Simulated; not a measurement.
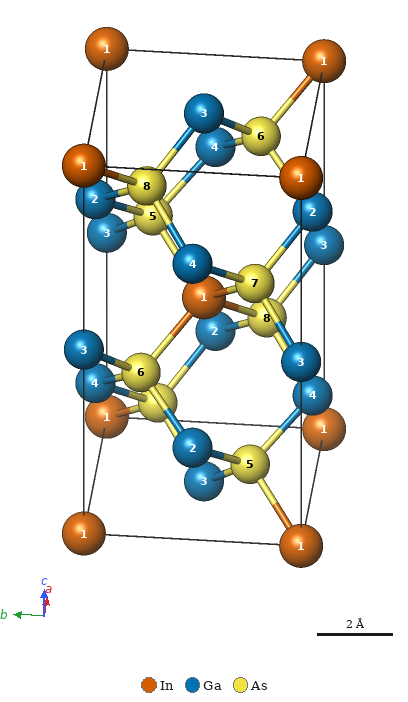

The input geometry (ball-and-stick view of the cell 2 times as large as that of the calculation, set on its symmetry axes, seen at an oblique angle; atoms are numbered from 1 in the order of the input). An atom can appear more than once, as a periodic image.

# Geometry relaxation, with input and output: InGa$_{3}$As$_{4}$ (part 1 of 2)

InGa$_{3}$As$_{4}$ (I-42m, 8 atoms in the cell), computed with DFT PBE, scalar-relativistic, plane waves, PAW, no spin polarisation.

The structure was made by a generator, so it may or may not be a known phase. Figures and captions count atoms from 1; the log counts them from 0 in places.

Input
```yaml
crystal:
  lattice:
    - [-2.9291993, 2.9291993, 5.8477107]
    - [2.9291993, -2.9291993, 5.8477107]
    - [2.9291993, 2.9291993, -5.8477107]
  atoms:
    - { symbol: In, position: [0.0, 0.0, 0.0] }
    - { symbol: Ga, position: [0.75, 0.25, 0.5] }
    - { symbol: Ga, position: [0.5, 0.5, 0.0] }
    - { symbol: Ga, position: [0.25, 0.75, 0.5] }
    - { symbol: As, position: [0.391982, 0.391982, 0.524488] }
    - { symbol: As, position: [0.132506, 0.608018, 0.0] }
    - { symbol: As, position: [0.867494, 0.867494, 0.475512] }
    - { symbol: As, position: [0.608018, 0.132506, 0.0] }
basis:
  ecutwfc: 420
kpoints:
  mp_grid: { grid: [10, 10, 10] }
hamiltonian:
  xc: pbe
scf:
  occupations: { method: fermi_dirac, width: 0.15 }
output:
  forces: true
  stress: true
  eigenvalues: true
  write_density: true
  write_potential: true
  elf: true
  volumetric_format: npy
relax:
  adjacent_minimum: "off"
  f_tol: 0.001
  max_steps: 60
  cell: { stress_tol: 0.01 }
```

Run on 4 threads of Intel Xeon (Granite Rapids), 192 GiB of memory available, shared host.

Launched with:
```bash
dft run input.yaml --threads 4 --pin off --max-ram 8192MiB --backend cpu --events-out ev --progress --plain --runs-dir out
```

Log
```
band count auto-derived: 70 (N_el = 112.0; filled up to band 56; 68 by the electrons, moments and atoms)
Engine: dft, x86_64-unknown-linux-gnu
Pseudopotentials: kind: paw
Pseudopotential: In, paw, valence charge 13, recommended cutoff 420 eV (normal), In.paw
Pseudopotential: Ga, paw, valence charge 13, recommended cutoff 420 eV (normal), Ga.paw
Pseudopotential: As, paw, valence charge 15, recommended cutoff 420 eV (normal), As.paw
Functional definition: PBE
  parameter kappa = 0.804
  parameter beta = 0.06672455060314922
  exchange = pbe_x(kappa = kappa, mu = beta*pi^2/3)
  correlation = pbe_c(beta = beta)
Crystal: 8 atoms, lattice volume = 200.698 Å³
Basis set: ecut = 420 eV, 3907 PW (Γ), exchange–correlation on 96×96×96 points (8 copies of the dense FFT grid, shifted against one another)
Bands: 70, of which v1, the nominal top of the filled ones, is band 56 counted from 1 (55 counted from 0)
Symmetry: 8 space group operations
Space group: I-42m (ITA 121), of the structure as read, at distance tolerance 5.9e-5 Å
k-points: 102 of 1000 (time reversal used)
Non-local potential: In, projectors of the file, l = 0: 2, l = 1: 2, l = 2: 2, l = 3: 2
Non-local potential: Ga, projectors of the file, l = 0: 2, l = 1: 2, l = 2: 3, l = 3: 1
Non-local potential: As, projectors of the file, l = 0: 2, l = 1: 2, l = 2: 3, l = 3: 1
PAW form: soft (Blöchl's): semilocal exchange-correlation on the pseudo side does not see the compensation charge
PAW one-centre angular grid: In, 590 points (default); XC on 64 Gauss nodes
PAW one-centre angular grid: Ga, 590 points (default); XC on 64 Gauss nodes
PAW one-centre angular grid: As, 590 points (default); XC on 64 Gauss nodes
Initial density: superposition of atomic densities (neutral atoms: chi_scale 0, normalization atom), corrected by the library's trained network
Initial wavefunctions: pseudopotential atomic-orbital guess
Functional: x = pbe(κ = 0.804, μ = 0.2195149727645171), c = pbe(β = 0.06672455060314922)
SCF iter   1: F=—  HF=-36373.977994 eV  |F-HF|=—  |Δ(HF+E_count)|=         —  Δρ=2.04e-3  dr2=1.62e-2  ethr=1.77e-3  ⟨swp⟩=6.5  Hψ=26430  notcnv=0  defer=2
preconditioner: auto → Resta (q_TF=auto, 2.476 Å⁻¹)  ε∞=3.3  [insulator: Δε(μ)=0.683 eV  Ē_g=14.638 eV  σ=0.150 eV  W_gap=0.80  n_scr=60 (ndim 8)  ℏωp=22.2 eV  f_vac=0.104  D(μ)=0.09/eV (n_scr^D=0)  ε∞_Penn≈3.3]
SCF iter   2: F=—  HF=-36373.970953 eV  |F-HF|=—  |Δ(HF+E_count)|=   7.04e-3  Δρ=1.15e-3  dr2=3.67e-3  ethr=1.45e-5  ⟨swp⟩=2.0  Hψ=11006  notcnv=0  defer=1
SCF iter   3: F=—  HF=-36373.970450 eV  |F-HF|=—  |Δ(HF+E_count)|=   5.03e-4  Δρ=4.83e-4  dr2=7.22e-4  ethr=3.27e-6  ⟨swp⟩=2.0  Hψ=10671  notcnv=0  defer=1
SCF iter   4: F=—  HF=-36373.970395 eV  |F-HF|=—  |Δ(HF+E_count)|=   5.47e-5  Δρ=2.11e-4  dr2=1.36e-4  ethr=6.44e-7  ⟨swp⟩=2.0  Hψ=10671  notcnv=0  defer=1
SCF iter   5: F=—  HF=-36373.970481 eV  |F-HF|=—  |Δ(HF+E_count)|=   8.57e-5  Δρ=7.28e-5  dr2=1.92e-5  ethr=1.21e-7  ⟨swp⟩=2.0  Hψ=9160  notcnv=0  defer=1
SCF iter   6: F=—  HF=-36373.970495 eV  |F-HF|=—  |Δ(HF+E_count)|=   1.42e-5  Δρ=2.35e-5  dr2=1.15e-6  ethr=1.71e-8  ⟨swp⟩=2.9  Hψ=10732  notcnv=0  defer=1
SCF iter   7: F=—  HF=-36373.970497 eV  |F-HF|=—  |Δ(HF+E_count)|=   2.07e-6  Δρ=7.48e-6  dr2=1.02e-7  ethr=1.03e-9  ⟨swp⟩=2.0  Hψ=12815  notcnv=0  defer=1
SCF iter   8: F=-36373.970498 eV  HF=-36373.970497 eV  |F-HF|=1.68e-8  |Δ(HF+E_count)|=   1.71e-7  Δρ=2.32e-6  dr2=1.07e-8  ethr=8.93e-11  ⟨swp⟩=12.4  Hψ=52956  notcnv=0
SCF 1 converged in 8 iterations: F = -36373.970498 eV  dr2 = 1.07e-8
  greatest PAW one-centre occupation: 0.999 electrons in one spin orbital (limit 2), on the As atom at site 6 (counted from 0), in its partial waves of l = 2
relax step   1: F+E_penalty+E_count = -36373.97049751 eV  Δ(F+E_penalty+E_count) = +0.000e0 eV  max|allowed force component| = 1.105e-3 eV/Å  Δτ_max = 0.0000 Å  P = +0.016 GPa  Ω = 200.698 Å³  (8 SCF iters, dr2 threshold 1.00e-7 eV, accepted)
Crystal: 8 atoms, lattice volume = 200.757 Å³
Initial density: handed on by an earlier stage of this run
Initial wavefunctions: those handed on with the density
iter 1 solved again at ethr=2.95e-10 eV; its pass at ethr=3.10e-3 eV (dr2=3.30e-7 eV) is discarded
SCF iter   1: F=—  HF=-36373.970488 eV  |F-HF|=—  |Δ(HF+E_count)|=         —  Δρ=1.08e-5  dr2=2.79e-7  ethr=2.95e-10  ⟨swp⟩=2.9  Hψ=29533  notcnv=0
preconditioner: auto → Resta (q_TF=auto, 2.475 Å⁻¹)  ε∞=3.3  [insulator: Δε(μ)=0.699 eV  Ē_g=14.623 eV  σ=0.150 eV  W_gap=0.81  n_scr=60 (ndim 8)  ℏωp=22.2 eV  f_vac=0.095  D(μ)=0.09/eV (n_scr^D=0)  ε∞_Penn≈3.3]
SCF iter   2: F=—  HF=-36373.970489 eV  |F-HF|=—  |Δ(HF+E_count)|=   8.65e-7  Δρ=6.50e-6  dr2=1.11e-7  ethr=2.49e-10  ⟨swp⟩=1.0  Hψ=7140  notcnv=0
SCF iter   3: F=—  HF=-36373.970489 eV  |F-HF|=—  |Δ(HF+E_count)|=   5.40e-8  Δρ=1.71e-6  dr2=6.00e-9  ethr=9.91e-11  ⟨swp⟩=2.0  Hψ=9822  notcnv=0
SCF iter   4: F=—  HF=-36373.970489 eV  |F-HF|=—  |Δ(HF+E_count)|=   3.32e-9  Δρ=7.90e-7  dr2=1.52e-9  ethr=5.35e-12  ⟨swp⟩=2.0  Hψ=10860  notcnv=0
SCF iter   5: F=-36373.970489 eV  HF=-36373.970489 eV  |F-HF|=2.62e-10  |Δ(HF+E_count)|=   1.75e-9  Δρ=2.57e-7  dr2=1.86e-10  ethr=1.00e-12  ⟨swp⟩=6.0  Hψ=33322  notcnv=0
SCF 2 converged in 5 iterations: F = -36373.970489 eV  dr2 = 1.86e-10
relax step   2: F+E_penalty+E_count = -36373.97048891 eV  Δ(F+E_penalty+E_count) = +8.602e-6 eV  max|allowed force component| = 3.443e-4 eV/Å  Δτ_max = 0.0001 Å  P = -0.000 GPa  Ω = 200.757 Å³  energy of the carried Pulay correction = -1.186e-5 eV  (5 SCF iters, dr2 threshold 7.01e-10 eV, accepted)
Initial wavefunctions: pseudopotential atomic-orbital guess (no wavefunctions were taken with the density)
iter 1 solved again at ethr=4.15e-7 eV; its pass at ethr=3.10e-3 eV (dr2=4.65e-4 eV) is discarded
SCF iter   1: F=—  HF=-36373.970484 eV  |F-HF|=—  |Δ(HF+E_count)|=         —  Δρ=2.17e-5  dr2=2.12e-8  ethr=4.15e-7  ⟨swp⟩=2.0  Hψ=40588  notcnv=0
eigensolver tolerance schedule: the retry pair's looser diagonalisation over-reported the residual by 21933.16 of it (diagonalisation noise at an unbounded share of the residual, at the tolerance the schedule requests for it); recorded, not acted on — ethr = c·dr2/N_el stays at c = 1.0e-1
SCF iter   2: F=—  HF=-36373.970492 eV  |F-HF|=—  |Δ(HF+E_count)|=   7.40e-6  Δρ=1.10e-5  dr2=6.48e-9  ethr=1.89e-11  ⟨swp⟩=3.0  Hψ=16711  notcnv=0
SCF iter   3: F=—  HF=-36373.970497 eV  |F-HF|=—  |Δ(HF+E_count)|=   5.66e-6  Δρ=4.43e-6  dr2=9.43e-10  ethr=5.78e-12  ⟨swp⟩=2.0  Hψ=10493  notcnv=0
SCF iter   4: F=—  HF=-36373.970498 eV  |F-HF|=—  |Δ(HF+E_count)|=   1.10e-6  Δρ=2.07e-7  dr2=3.33e-11  ethr=1.00e-12  ⟨swp⟩=2.0  Hψ=10681  notcnv=0
SCF iter   5: F=—  HF=-36373.970498 eV  |F-HF|=—  |Δ(HF+E_count)|=   1.47e-9  Δρ=5.70e-8  dr2=8.02e-12  ethr=1.00e-12  ⟨swp⟩=1.0  Hψ=7140  notcnv=0
SCF iter   6: F=-36373.970498 eV  HF=-36373.970498 eV  |F-HF|=2.18e-11  |Δ(HF+E_count)|=  2.91e-11  Δρ=2.20e-8  dr2=1.16e-12  ethr=1.00e-12  ⟨swp⟩=5.4  Hψ=26669  notcnv=0
SCF 3 converged in 6 iterations: F = -36373.970498 eV  dr2 = 1.16e-12
relax step   3: F+E_penalty+E_count = -36373.97049835 eV  Δ(F+E_penalty+E_count) = -9.447e-6 eV  max|allowed force component| = 3.437e-4 eV/Å  Δτ_max = 0.0000 Å  P = +0.000 GPa  Ω = 200.757 Å³  stress off target by 1.57e-5 GPa  SCF on the basis re-selected at this cell (its energy is not comparable with the rows above)  (6 SCF iters)
```

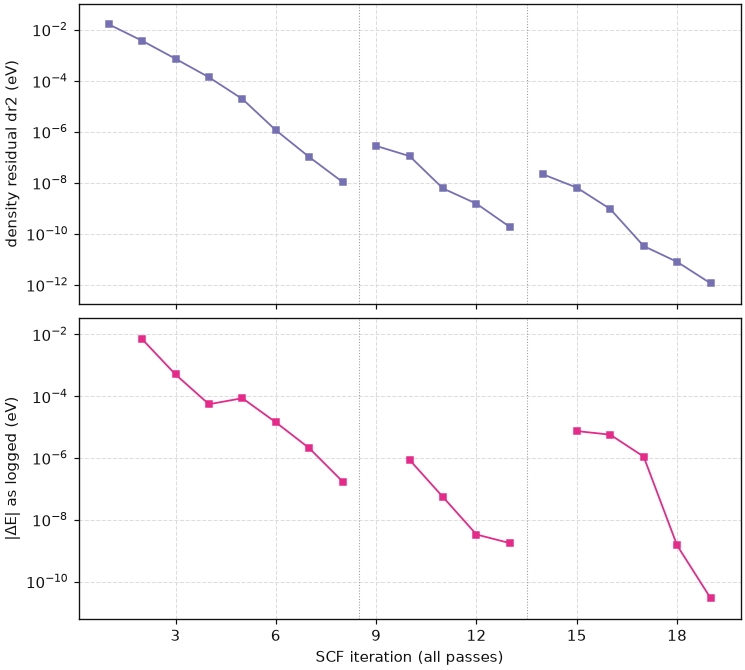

Convergence of the self-consistent field: density residual dr2 and size of the energy change against the SCF iteration. The dotted lines part the SCF passes of the relaxation: geometry steps, rejected trials and re-solves on a re-selected basis. The passes take 8, 5 and 6 iterations.

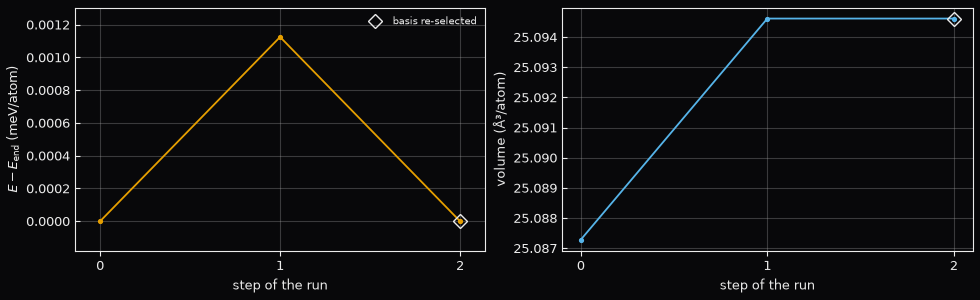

Progress of the relaxation, step by step (the first geometry is step 0 here and step 1 in the log). Over 1 geometry step the energy rises by next to nothing (0.0 meV per atom). The largest force component goes from 0.0011 to 0.00034 eV/Å. Pressure: 0.02 GPa at the start and 0.00 GPa at the end. The atoms keep their places (all moves are under 0.005 Å). The cell stays as it was. The space group stays I-42m (No. 121). A last SCF at the same geometry on a re-selected plane-wave basis shifts the energy by next to nothing (0.0 meV per atom).

```
basis re-selected at this cell: Δ(F+E_penalty+E_count) = -9.447e-6 eV, ΔP = +0.000 GPa vs the last step (what re-selecting the basis moved, of the pressure what is left beyond the Pulay correction that the steps carried, after the strain that the cell walked since its last selection, with what the two solves' SCF thresholds leave and, on support functions, any second-order correction that the steps lacked; it is no measure of the basis error at this ecutwfc). This SCF's stress stands 1.57e-5 GPa from its target on what of the cell is left free (relax.cell.stress_tol is 1.00e-2 GPa) and its largest allowed force component is 3.44e-4 eV/Å (relax.f_tol is 1.00e-3 eV/Å): within both
SCF converged after 6 iterations
Free energy (F): -36373.970498 eV
Harris-Foulkes:  -36373.970498 eV  (|F-HF|=2.18e-11)
Internal energy: -36373.959793 eV  (E = F + TS)
E sigma→0 (E₀):  -36373.965145 eV
Entropy (-TS):   -0.010706 eV (-1.338 meV/atom)
Fermi energy:    7.826263 eV
--- Per-component energies (eV) ---
  E_band       = -1313.434618
  E_kinetic    = 999.740577
  E_local      = -15374.320593  (includes V_loc(G=0)·N_el)
  E_nonlocal   = -1040.673976
  E_hartree    = 7650.631626
  E_xc         = -737.269807
  E_vxc        = -587.452720  (∫ρ·V_xc dr)
  E_paw        = -17463.976600  (= ΣΔE_a)
  E_vpaw       = -611.990976  (= ΣTr[D̂ρ^β])
  E_aug_tail   = -0.000272  (compensation charges beyond the density's cutoff)
  E_ewald      = -10408.090749
  E_smearing   = -0.010706  (= −TS)
  E_closure    = 0.000000  (closes the sum)
  Σ components = -36373.970498   (vs F -36373.970498, Δ=0.00e0)
--- Forces (eV/Å), atoms counted from 1 ---
  atom   1  In     0.00000000    -0.00000000     0.00000000
  atom   2  Ga     0.00000000    -0.00000000    -0.00000000
  atom   3  Ga     0.00000000    -0.00000000    -0.00000000
  atom   4  Ga     0.00000000    -0.00000000    -0.00000000
  atom   5  As    -0.00034365    -0.00034365    -0.00012245
  atom   6  As     0.00034365    -0.00034365     0.00012245
  atom   7  As     0.00034365     0.00034365    -0.00012245
  atom   8  As    -0.00034365     0.00034365     0.00012245
  max |Σ_I F_I| component: 1.16e-16 eV/Å
--- Stress (GPa, compression-positive) ---
        0.000016      -0.000000      -0.000000
       -0.000000       0.000016       0.000000
       -0.000000       0.000000       0.000010
  P = ⅓ Tr σ = 0.0000 GPa (0.000 kbar)
--- Band table (eV; the first three rows and the last of 102) ---
```

Timing: the PBE cell relaxation behind this (8 atoms in its input) took 70 s of wall time on 4 threads of Intel Xeon 6975P-C (Granite Rapids). The machine was shared, and the program was a development build.
